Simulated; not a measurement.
# Fe: one candidate structure

Where does Fe go from the start given, black phosphorus type (Cmce, No. 64)?

Program: an electronic-structure code. Level of theory: DFT r2SCAN, scalar-relativistic, plane waves, PAW. These are calculated values, not measurements.

## Step 1: The structure to begin with

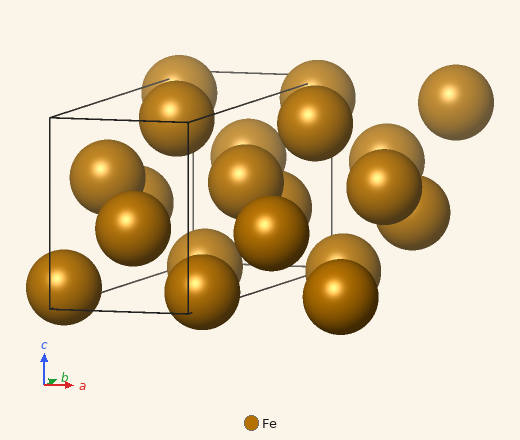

The starting structure, seen slightly off an axis (iron orange). 2×1×1 cells are drawn. The cell drawn here is the conventional one.

Coordinates:

```xyz
4
Lattice="1.4299 -4.5358 0.0000 1.4299 4.5358 0.0000 0.0000 0.0000 3.7842" Properties=species:S:1:pos:R:3 pbc="T T T"
Fe    1.4299    3.6468    3.4436
Fe    1.4299   -0.8890    2.2326
Fe    1.4299   -3.6468    0.3406
Fe    1.4299    0.8890    1.5515
```

## Step 2: Probe: one point at the start

File input.yaml:

```yaml
crystal:
  lattice:
    - [1.4298565309, -4.5357986631, 0.0]
    - [1.4298565309, 4.5357986631, 0.0]
    - [0.0, 0.0, 3.7841520275]
  atoms:
    - { symbol: Fe, position: [0.098, 0.902, 0.91], spin: 4.0 }
    - { symbol: Fe, position: [0.598, 0.402, 0.59], spin: 4.0 }
    - { symbol: Fe, position: [0.902, 0.098, 0.09], spin: 4.0 }
    - { symbol: Fe, position: [0.402, 0.598, 0.41], spin: 4.0 }
basis:
  ecutwfc: 500
kpoints:
  mp_grid: { grid: [6, 6, 6] }
hamiltonian:
  xc: r2scan
scf:
  occupations: { method: gaussian, width: 0.1 }
  lower_state_search: "off"
output:
  forces: true
  stress: true
  eigenvalues: true
  populations: true
magnetization:
  spin_polarized: true
```

Log:

```text
Warning: RAYON_NUM_THREADS=4 ignored (pool sized by the plan → 4); use --threads N
Engine: dft, x86_64-unknown-linux-gnu
Pseudopotentials: kind: paw
Pseudopotential: Fe, paw, valence charge 16, recommended cutoff 500 eV (meta_gga), Fe.paw
Functional definition: r2SCAN
  parameter k0 = 0.174
  parameter k1 = 0.065
  parameter a1 = 4.9479
  exchange = r2scan_x(k0 = k0, k1 = k1, a1 = a1)
  correlation = r2scan_c
Crystal: 4 atoms, lattice volume = 49.085 Å³
Basis set: ecut = 500 eV, 1241 PW (Γ), exchange–correlation on 144×144×120 points (64 copies of the dense FFT grid, shifted against one another)
Bands: 48, of which v1, the nominal top of the filled ones, is band 32 counted from 1 (31 counted from 0)
Symmetry: 8 space group operations
Space group: Cmce (ITA 64), of the structure as read, at distance tolerance 3.7e-5 Å
Magnetic group: BNS 64.469 (UNI 567), of the structure as read, at distance tolerance 3.7e-5 Å
k-points: 52 of 216
Non-local potential: Fe, projectors of the file, l = 0: 3, l = 1: 2, l = 2: 3, l = 3: 1
PAW form: soft (Blöchl's): semilocal exchange-correlation on the pseudo side does not see the compensation charge
PAW frozen core: Fe, regenerated for the run's functional (the file was generated under x = pbe(κ = 0.804, μ = 0.2195149727645171), c = pbe(β = 0.06672455060314922))
PAW one-centre angular grid: Fe, 590 points (default); XC on 160 Gauss nodes
Initial density: superposition of atomic densities (chi_scale 0.1, normalization cell)
Starting moments: Σ|m| = 16 μB on 4 of 4 sites
Initial wavefunctions: pseudopotential atomic-orbital guess
Functional: x = r2scan, c = r2scan; τ floored in thin density (d = 2e-4 eV/Å³)
SCF iter   1: F=-17925.754217 eV  HF=-17930.050180 eV  |F-HF|=4.30e0  |Δ(HF+E_count)|=         —  Δρ=1.44e-1 (↑6.67e-2 ↓1.44e-1)  dr2=8.40e0  dr2_τ=2.85e-1  dr2_m=4.49e0  M=10.963 μB ∫|m|=11.044 μB  β_m=0.30  ethr=3.10e-3  ⟨swp⟩=7.0  Hψ=21518  notcnv=0  defer=36
preconditioner: auto → Kerker (q_TF=auto, 2.852 Å⁻¹)  [metal: Δε(μ)=0.015 eV  Ē_g=11.752 eV  σ=0.100 eV  W_gap=0.09  n_scr=22 (ndim 8)  ℏωp=30.0 eV  f_vac=0.000  D(μ)=3.63/eV (n_scr^D=44)]
spin=Collinear: Kerker preconditioning applied to the charge; magnetization (m = ρ↑ − ρ↓) channel mixes plain (no charge-response kernel on spin).
SCF iter   2: F=-17928.561314 eV  HF=-17929.396500 eV  |F-HF|=8.35e-1  |Δ(HF+E_count)|=   6.54e-1  Δρ=1.23e-1 (↑8.62e-2 ↓1.23e-1)  dr2=4.06e0  dr2_τ=7.35e-2  dr2_m=4.64e0  M=10.989 μB ∫|m|=11.072 μB  β_m=1.01  ethr=3.10e-3  ⟨swp⟩=3.6  Hψ=10162  notcnv=0  defer=506
Mixer restart at iter 2: flushing history
spin-set hold released at iteration 2 (the charge has settled, or the pull on large starting moments outlasts its swing): the magnetisation degrees of freedom join the quasi-Newton model from the next iteration; the mixer history was flushed
SCF iter   3: F=-17930.444625 eV  HF=-17929.759635 eV  |F-HF|=6.85e-1  |Δ(HF+E_count)|=   3.63e-1  Δρ=5.39e-2 (↑4.73e-2 ↓5.39e-2)  dr2=2.66e0  dr2_τ=3.43e-2  dr2_m=8.84e-1  M=9.123 μB ∫|m|=9.452 μB  β_m=1.20  ethr=3.10e-3  ⟨swp⟩=3.3  Hψ=9791  notcnv=0  defer=506  κ⁻¹=1.0e0(r=1)
SCF iter   4: F=-17932.039190 eV  HF=-17929.996193 eV  |F-HF|=2.04e0  |Δ(HF+E_count)|=   2.37e-1  Δρ=2.90e-2 (↑2.90e-2 ↓1.98e-2)  dr2=1.27e0  dr2_τ=7.96e-3  dr2_m=9.95e-2  M=7.279 μB ∫|m|=7.911 μB  β_m=1.20  ethr=3.10e-3  ⟨swp⟩=2.2  Hψ=7147  notcnv=0  defer=512  κ⁻¹=7.7e-2(r=2)
SCF iter   5: F=-17933.212867 eV  HF=-17932.078243 eV  |F-HF|=1.13e0  |Δ(HF+E_count)|=    2.08e0  Δρ=1.67e-2 (↑1.67e-2 ↓1.09e-2)  dr2=2.75e-1  dr2_τ=4.84e-3  dr2_m=1.53e-2  M=5.659 μB ∫|m|=6.314 μB  β_m=1.20  ethr=1.98e-3  ⟨swp⟩=2.6  Hψ=9478  notcnv=0  defer=518  κ⁻¹=3.5e-2(r=3)
SCF iter   6: F=-17933.561831 eV  HF=-17933.217416 eV  |F-HF|=3.44e-1  |Δ(HF+E_count)|=    1.14e0  Δρ=1.00e-2 (↑8.12e-3 ↓1.00e-2)  dr2=3.67e-2  dr2_τ=9.53e-4  dr2_m=1.64e-2  M=4.681 μB ∫|m|=5.258 μB  β_m=1.20  ethr=4.29e-4  ⟨swp⟩=2.5  Hψ=10388  notcnv=0  defer=561  κ⁻¹=1.6e-2(r=4)
SCF iter   7: F=-17933.652049 eV  HF=-17933.476899 eV  |F-HF|=1.75e-1  |Δ(HF+E_count)|=   2.59e-1  Δρ=9.18e-3 (↑9.18e-3 ↓6.81e-3)  dr2=2.20e-2  dr2_τ=4.56e-4  dr2_m=1.60e-2  M=4.263 μB ∫|m|=4.772 μB  β_m=1.20  ethr=5.73e-5  ⟨swp⟩=2.0  Hψ=9530  notcnv=0  defer=573  κ⁻¹=5.7e-3(r=5)
SCF iter   8: F=-17933.671377 eV  HF=-17933.520223 eV  |F-HF|=1.51e-1  |Δ(HF+E_count)|=   4.33e-2  Δρ=7.57e-3 (↑7.57e-3 ↓5.23e-3)  dr2=1.83e-2  dr2_τ=3.78e-4  dr2_m=8.79e-3  M=4.153 μB ∫|m|=4.633 μB  β_m=1.20  ethr=3.44e-5  ⟨swp⟩=1.4  Hψ=5213  notcnv=0  defer=573  κ⁻¹=2.5e-4(r=6)
SCF iter   9: F=-17933.749338 eV  HF=-17933.698889 eV  |F-HF|=5.04e-2  |Δ(HF+E_count)|=   1.79e-1  Δρ=9.85e-3 (↑9.85e-3 ↓7.92e-3)  dr2=2.75e-3  dr2_τ=5.11e-4  dr2_m=3.38e-2  M=3.598 μB ∫|m|=3.984 μB  β_m=1.20  ethr=2.85e-5  ⟨swp⟩=2.1  Hψ=9256  notcnv=0  defer=573  κ⁻¹=1.5e-4(r=7)
[... 27 lines left out ...]
iteration 35: the SCF's residuals had fallen too slowly under its mixing. It goes on by minimising its free energy, and can end on another state than longer mixing would; under `scf.algorithm: density_mixing` no SCF does so, but by `scf.convergence.dm_fallback`
SCF iter  36: F=-17934.002224 eV  HF=-17934.001192 eV  |F-HF|=1.03e-3  |Δ(HF+E_count)|=   6.28e-2  Δρ=2.67e-3 (↑2.25e-3 ↓2.67e-3)  dr2=8.52e-5  dr2_τ=2.32e-5  dr2_m=2.70e-3  M=0.478 μB ∫|m|=0.575 μB  ethr=3.97e-7  ⟨swp⟩=6.8  Hψ=43208  notcnv=0
SCF iter  37: F=-17934.005573 eV  HF=-17934.005572 eV  |F-HF|=8.53e-7  |Δ(HF+E_count)|=   4.38e-3  Δρ=4.18e-4 (↑4.18e-4 ↓3.26e-4)  dr2=1.91e-5  dr2_τ=1.25e-6  dr2_m=4.83e-5  M=0.195 μB ∫|m|=0.223 μB  ethr=1.33e-7  ⟨swp⟩=6.0  Hψ=30847  notcnv=0
SCF iter  38: F=-17934.005787 eV  HF=-17934.005786 eV  |F-HF|=1.40e-7  |Δ(HF+E_count)|=   2.14e-4  Δρ=4.50e-5 (↑4.50e-5 ↓3.05e-5)  dr2=5.97e-7  dr2_τ=3.36e-8  dr2_m=4.79e-7  M=0.063 μB ∫|m|=0.070 μB  ethr=2.99e-8  ⟨swp⟩=5.1  Hψ=24330  notcnv=0
SCF iter  39: F=-17934.005798 eV  HF=-17934.005798 eV  |F-HF|=6.18e-8  |Δ(HF+E_count)|=   1.13e-5  Δρ=1.75e-5 (↑1.75e-5 ↓1.57e-5)  dr2=4.12e-8  dr2_τ=7.64e-9  dr2_m=1.07e-7  M=0.020 μB ∫|m|=0.023 μB  ethr=1.56e-10  ⟨swp⟩=6.6  Hψ=28642  notcnv=0
SCF iter  40: F=-17934.005799 eV  HF=-17934.005799 eV  |F-HF|=1.60e-9  |Δ(HF+E_count)|=   1.01e-6  Δρ=7.88e-6 (↑7.88e-6 ↓6.92e-6)  dr2=1.15e-8  dr2_τ=1.18e-9  dr2_m=2.22e-8  M=0.008 μB ∫|m|=0.009 μB  ethr=6.44e-11  ⟨swp⟩=5.2  Hψ=25566  notcnv=0
SCF iter  41: F=-17934.005799 eV  HF=-17934.005799 eV  |F-HF|=1.86e-9  |Δ(HF+E_count)|=   1.35e-7  Δρ=2.81e-6 (↑1.87e-6 ↓2.81e-6)  dr2=1.12e-9  dr2_τ=1.63e-10  dr2_m=2.01e-9  M=0.004 μB ∫|m|=0.005 μB  ethr=1.80e-11  ⟨swp⟩=3.8  Hψ=21723  notcnv=0
SCF iter  42: F=-17934.005799 eV  HF=-17934.005799 eV  |F-HF|=3.78e-10  |Δ(HF+E_count)|=   3.94e-8  Δρ=1.44e-6 (↑1.44e-6 ↓7.96e-7)  dr2=2.55e-10  dr2_τ=3.50e-11  dr2_m=4.89e-10  M=0.002 μB ∫|m|=0.002 μB  ethr=1.75e-12  ⟨swp⟩=3.2  Hψ=19852  notcnv=0
SCF iter  43: F=-17934.005799 eV  HF=-17934.005799 eV  |F-HF|=4.73e-11  |Δ(HF+E_count)|=   9.04e-9  Δρ=6.97e-7 (↑6.97e-7 ↓5.89e-7)  dr2=4.36e-11  dr2_τ=5.81e-12  dr2_m=1.71e-10  M=0.001 μB ∫|m|=0.001 μB  ethr=1.00e-12  ⟨swp⟩=2.2  Hψ=17479  notcnv=0
SCF iter  44: F=-17934.005799 eV  HF=-17934.005799 eV  |F-HF|=1.09e-11  |Δ(HF+E_count)|=   1.14e-9  Δρ=2.26e-7 (↑1.90e-7 ↓2.26e-7)  dr2=4.88e-12  dr2_τ=1.24e-12  dr2_m=1.75e-11  M=0.000 μB ∫|m|=0.000 μB  ethr=1.00e-12  ⟨swp⟩=1.5  Hψ=14341  notcnv=0
SCF iter  45: F=-17934.005799 eV  HF=-17934.005799 eV  |F-HF|=1.09e-11  |Δ(HF+E_count)|=  3.64e-12  Δρ=2.26e-7 (↑1.90e-7 ↓2.26e-7)  dr2=4.88e-12  dr2_τ=1.24e-12  dr2_m=1.75e-11  M=0.000 μB ∫|m|=0.000 μB  ethr=1.00e-12  ⟨swp⟩=1.4  Hψ=14178  notcnv=0
WARN: the starting moments were not kept: the SCF closed with an absolute magnetisation of 2.9e-4 μB, where they sum to 16 μB in size (4 sites). That is at most 0.1 of that sum. Measured as dr2_m measures the in/out step, that magnetisation stands 4.0e-8 eV from none, at or under the dr2_threshold of 1.0e-7 eV: it is no larger than a step whose dr2_m would equal this threshold. The system may hold no moment; this SCF shows only that its start led to no more than that. To try another start: raise the starting moments (crystal.atoms[].spin, magnetization.per_species, magnetization.initial_magnetization, or on a non-collinear deck that types none of these the spinor_matrix: blocks that start its atoms; where the total moment is fixed, keep their sum and leave initial_magnetization as it is; typed ones take the place of any that the run laid by itself, positive ones on a crystal's lanthanoids without a Hubbard term where scf.initial_density.shell_occupations: [] is typed) or, if the notice of its spin-set hold's release reads "site moments contracting" or "site moments show no strong build", lengthen the hold (scf.mixing.spin_hold: { on: { confirm: 4 } }). Each may lead to a state that holds a moment. A second SCF, from the converged charge density, with the starting moments and any scf.initial_density.shell_occupations laid on it anew, would have followed, and was not run: the deck does not ask for one (magnetization.retry_lost_moments is false, the default). To let it run, set magnetization.retry_lost_moments: true and run the deck again, where that key's refused combinations let it; where memory then withholds it, that run's warning says so.
SCF 1 converged in 45 iterations: F = -17934.005799 eV  dr2 = 4.88e-12
SCF converged after 45 iterations
Stability not told: the SCF's own minimisation came to no verdict on its close; the lowest value that the minimisation read is 2.6e-2 (residual 1.3e-3): no lower mode is shown, and none is ruled out
Magnetization: 0.0003 μB (32.0001 up, 31.9999 down)
Absolute magnetization: 0.0003 μB (∫|ρ↑−ρ↓|, with the PAW one-centre terms)
Spin contamination: 0.0000 ħ² per cell (⟨S²⟩ above its minimum at these occupations)
Per-site moments (μB) at R_I (Å): [(6.39694812635906e-5, 0.7729107386792304), (6.396948126347552e-5, 0.7729107386792304), (6.396948126353323e-5, 0.7729107386792304), (6.396948126350962e-5, 0.7729107386792304)]
Free energy (F): -17934.005799 eV
Harris-Foulkes:  -17934.005799 eV  (|F-HF|=1.09e-11)
Internal energy: -17933.983877 eV  (E = F + TS)
E sigma→0 (E₀):  -17933.994838 eV
Entropy (-TS):   -0.021922 eV (-5.480 meV/atom)
Fermi energy:    17.219728 eV
--- Per-component energies (eV) ---
  E_band       = -1067.262100
  E_kinetic    = 1447.898821
  E_local      = -10528.748861  (includes V_loc(G=0)·N_el)
  E_nonlocal   = 885.620394
  E_hartree    = 4530.676692
  E_xc         = -458.144687
  E_vxc        = -681.738644  (∫ρ·V_xc dr)
  E_paw        = -5521.741176  (= ΣΔE_a)
  E_vpaw       = -1301.624620  (= ΣTr[D̂ρ^β])
  E_aug_tail   = 0.001174  (compensation charges beyond the density's cutoff)
  E_vtau       = 49.976183  (kinetic-family band-sum trace: ∫τ·v_τ [+ j·A + Jᵃ·Aᵃ] dr)
  E_ewald      = -8288.388334
  E_core_change = -1.157900  (= ΣΔE_core)
  E_smearing   = -0.021922  (= −TS)
  E_closure    = 0.000000  (closes the sum)
  Σ components = -17934.005799   (vs F -17934.005799, Δ=0.00e0)
--- Forces (eV/Å), atoms counted from 1 ---
  atom   1  Fe     0.00000000    -4.41107849     5.00021505
  atom   2  Fe     0.00000000    -4.41107849    -5.00021505
  atom   3  Fe     0.00000000     4.41107849    -5.00021505
  atom   4  Fe     0.00000000     4.41107849     5.00021505
  max |Σ_I F_I| component: 0.00e0 eV/Å
--- Stress (GPa, compression-positive) ---
       57.594501       0.000000       0.000000
        0.000000      23.976966       0.000000
        0.000000       0.000000      42.106591
  P = ⅓ Tr σ = 41.2260 GPa (412.260 kbar)
--- Band table (eV; the first three rows and the last of 104) ---
  k-point 0 ↑: bands = ["-74.1500", "-73.8557", "-73.4858", "-73.2293", "-39.5328", "-39.4535", "-39.2748", "-39.0198", "-38.9159", "-38.6583", "-37.9550", "-37.9420", "-37.7813", "-37.7813", "-37.6139", "-37.5372", "8.7334", "11.0466", "11.6575", "12.2567", "12.4708", "12.4987", "12.5735", "13.7521", "14.0866", "14.3664", "15.2264", "15.5825", "16.1352", "16.1602", "16.5445", "16.6219", "16.9791", "18.0617", "18.0875", "18.8079", "18.9833", "19.2423", "21.0518", "22.2837", "24.2729", "29.5469", "29.7256", "29.9222", "31.3513", "31.7265", "32.0112", "33.8241"]
  k-point 1 ↑: bands = ["-74.1351", "-73.8857", "-73.4584", "-73.2416", "-39.5053", "-39.4411", "-39.2862", "-39.0694", "-38.8904", "-38.6698", "-37.9373", "-37.9174", "-37.7960", "-37.7709", "-37.6258", "-37.5593", "9.0675", "11.1494", "11.8352", "12.2847", "12.5829", "12.5927", "12.6796", "13.7598", "13.9340", "14.4293", "14.8686", "15.0770", "15.6417", "16.0911", "16.4697", "16.9981", "17.4193", "17.9785", "18.0333", "18.8350", "19.0351", "19.0430", "20.3484", "21.2696", "26.9790", "27.5377", "27.6267", "30.4836", "32.3723", "33.2129", "33.4903", "35.1529"]
  k-point 2 ↑: bands = ["-74.0925", "-73.9535", "-73.3975", "-73.2773", "-39.4272", "-39.4074", "-39.3179", "-39.1816", "-38.8339", "-38.7063", "-37.9189", "-37.8426", "-37.8175", "-37.7418", "-37.6579", "-37.6223", "10.0039", "11.3631", "12.2484", "12.3135", "12.8648", "12.8762", "12.9368", "13.5701", "13.7528", "14.1579", "14.2734", "14.2836", "15.0020", "15.3897", "17.0041", "17.0951", "17.7256", "17.7745", "17.9714", "18.5247", "18.6128", "18.9929", "20.1398", "21.6021", "25.2471", "25.2830", "31.0738", "31.9438", "33.3053", "33.8182", "34.8843", "37.0308"]
  k-point 51 ↓: bands = ["-74.0279", "-74.0279", "-73.3322", "-73.3322", "-39.3623", "-39.3623", "-39.3068", "-39.3068", "-38.7643", "-38.7643", "-37.8794", "-37.8794", "-37.7263", "-37.7263", "-37.7003", "-37.7003", "11.6617", "11.6617", "12.2579", "12.2579", "12.9489", "12.9489", "13.0980", "13.0980", "13.4741", "13.4741", "13.7906", "13.7906", "15.5216", "15.5216", "17.2165", "17.2165", "17.6933", "17.6933", "18.2391", "18.2391", "18.3653", "18.3653", "18.8173", "18.8173", "30.2542", "30.2542", "32.1903", "32.1903", "32.8248", "32.8248", "35.0157", "35.0157"]
--- Löwdin populations: 4 sites ---
  site symbol       q [e]    m [muB]
     0     Fe     15.8351     0.0001
     1     Fe     15.8351     0.0001
     2     Fe     15.8351     0.0001
     3     Fe     15.8351     0.0001
  spilling = 0.010307 (of n_electrons = 64.000000)
```

Wall time 2 min (4 threads of an x86-64 CPU, shared host); peak memory 1.2 GiB.

Per atom:

```csv
atom,Löwdin electrons
Fe1,15.84
Fe2,15.84
Fe3,15.84
Fe4,15.84
```

The Löwdin counts miss 0.66 of the 64 electrons, which the atomic orbitals do not span, so they are no charges.

From the probe: pressure 41.2 GPa, largest force 6.67 eV/Å, gap on this mesh none (metal). Stress or forces are large, so a loose relaxation on a coarse mesh comes first.

(Part 1 of 4 ends here.)
